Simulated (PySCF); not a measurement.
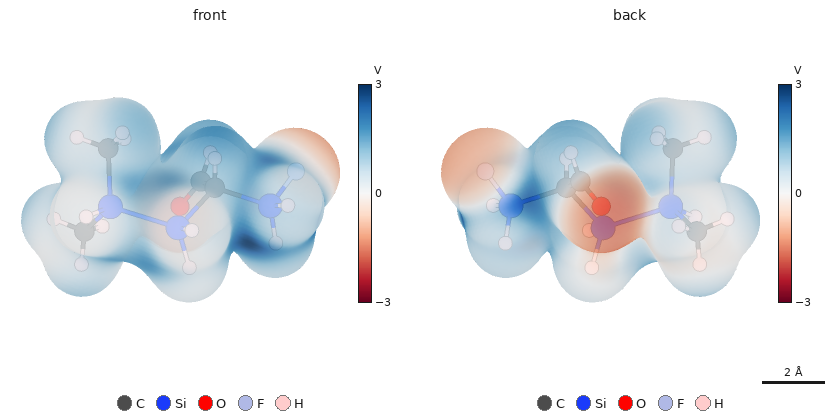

*C4H13FOSi3. The electrostatic potential painted on the density surface at 0.004 e/bohr³, seen from the front and from behind; the colour scale runs from red (negative) to blue (positive).*

Geometry: GFN2-xTB.

Method: PBE0/pcSseg-1, SCF density, gas phase, non-relativistic in PySCF.

```xyz
22

C    -2.1226    0.8760   -1.9495
Si   -1.4826   -0.6950   -1.0903
C    -2.3057   -0.8291    0.6289
Si    0.8287   -0.7331   -0.8702
C     1.3287   -0.1498    0.8981
C     0.6727    1.1452    1.0911
O     0.2972    1.8311    0.1676
Si    3.2055    0.1032    1.0932
F     3.4419    0.7486    2.5548
H    -3.2087    0.9179   -1.9589
H    -1.7812    0.9283   -2.9792
H    -1.7576    1.7623   -1.4389
H    -1.9395   -1.8634   -1.8756
H    -1.9800   -1.7217    1.1565
H    -3.3888   -0.8705    0.5557
H    -2.0559    0.0290    1.2478
H     1.6019    0.0731   -1.8205
H     1.4391   -2.0753   -0.9650
H     1.0274   -0.8433    1.6866
H     0.5357    1.4879    2.1347
H     3.8822   -1.1812    1.1464
H     3.7513    1.0793    0.1694
```

Question: Which sites attract a positive test charge, and which a negative one?

Answer: A positive charge is drawn to the negative regions and a negative charge to the positive ones. The most negative region (about −1.6 V) lies over O7, the most positive (about +2.6 V) over Si8. O7 is a likely acceptor of a hydrogen bond.

The PBE0/pcSseg-1 NMR shielding run behind this (22 atoms in its input) took 68 s of wall time on one thread of Arm Neoverse V2, with a peak memory of 1.1 GiB. The host was shared, so the time is rough.
